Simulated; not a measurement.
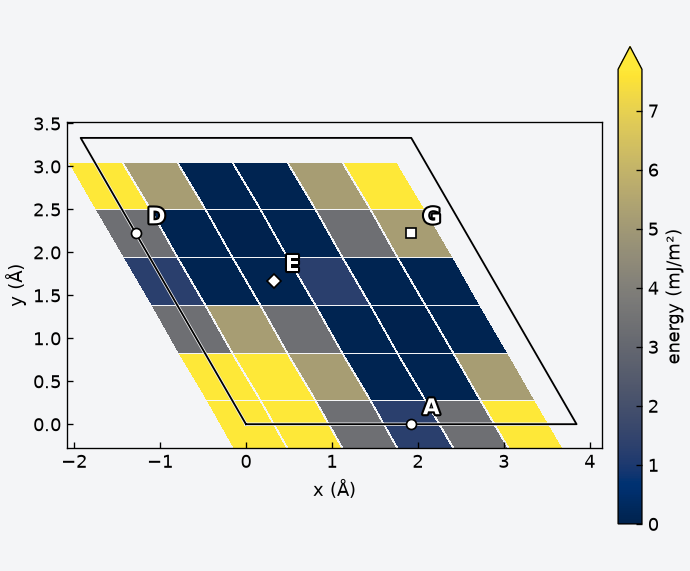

A bilayer of two Si sheets of the honeycomb type, the upper one turned by 180 degrees about the normal (4 atoms in the cell). 
- The upper layer of a bilayer is slid over the lower one; relaxed at each slide: nothing; the origin of the map has Si4 above Si1; the distance between the facing planes is held at 3.85 Å.
- Places are given modulo a cell vector. The map is drawn in real space over the plane of the slide.
- Grid: 6 × 6 points; 7 points were computed and 29 follow by symmetry.
- Energies are in mJ/m², from the lowest grid point.
- At a held distance the lowest stacking need not be the one that binds best once the distance relaxes.
- Method: DFT PBE+D3(BJ), scalar-relativistic, plane waves, PAW. Settings: cutoff 420 eV, k-mesh 9×9×1, gaussian smearing 0.1 eV, no spin polarisation.

In the figure: one coloured cell a grid point, the outline of one cell of the plane, one colour for all values above the top of the scale, lettered points.

**Is G the lowest point of the computed grid?**

No. G lies 5.2 mJ/m² above the lowest grid point, which is at (2/6, 4/6) of the cell vectors.

**Rank the lettered points by energy, lowest first.**

E (0.1 mJ/m²), A (1.3 mJ/m²), D (3.3 mJ/m²), G (5.2 mJ/m²).

Cost: the run behind this (4 atoms in its input) needed 48 s of wall time on one thread of Arm Neoverse V2. The command was `dft run input.yaml --threads 1 --pin off --max-ram 3072MiB --backend cpu --events-out ev --progress --plain --runs-dir out`. The host was shared, so the time is rough. The program was a development build.
